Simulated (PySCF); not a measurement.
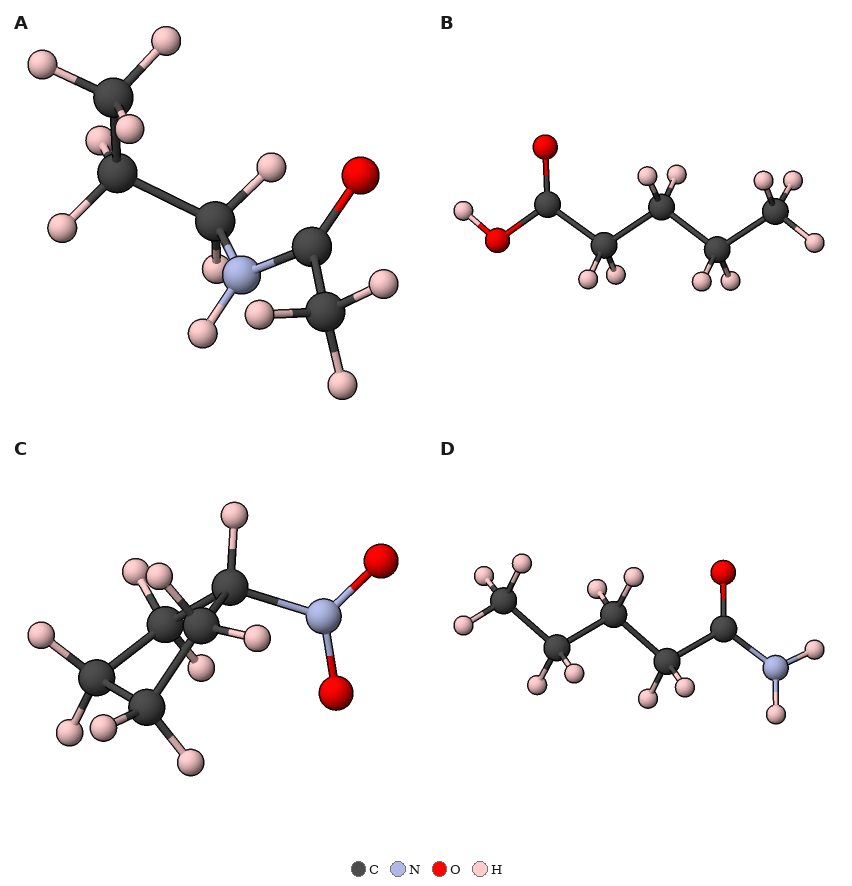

(Drawn from a calculation with PySCF.)

```xyz
17
charge 0, multiplicity 1
O     1.3657    0.8998   -1.7632
N     1.8372    0.6492   -0.6760
O     3.0176    0.6560   -0.4097
C     0.8927    0.2443    0.4243
C     0.3844   -1.1767    0.1309
C    -0.9890   -0.9754   -0.4966
C    -1.5505    0.1992    0.2948
C    -0.3522    1.1403    0.4625
H     1.5062    0.2916    1.3199
H     0.2856   -1.6957    1.0883
H     1.0829   -1.7513   -0.4792
H    -0.8819   -0.7038   -1.5496
H    -1.6100   -1.8712   -0.4394
H    -2.3928    0.6883   -0.1965
H    -1.8997   -0.1473    1.2727
H    -0.3913    1.7199    1.3853
H    -0.3066    1.8425   -0.3705
```

> Which panel shows the molecule in this file?

C. The file holds C5H9NO2, `O=[N+]([O-])C1CCCC1`.

Cost: 4 timed runs behind this (inputs of 17 to 18 atoms) took 4.1 to 14 min of wall time each, on 2 threads of Intel Xeon at 2.5 GHz. The hosts were shared with other jobs.
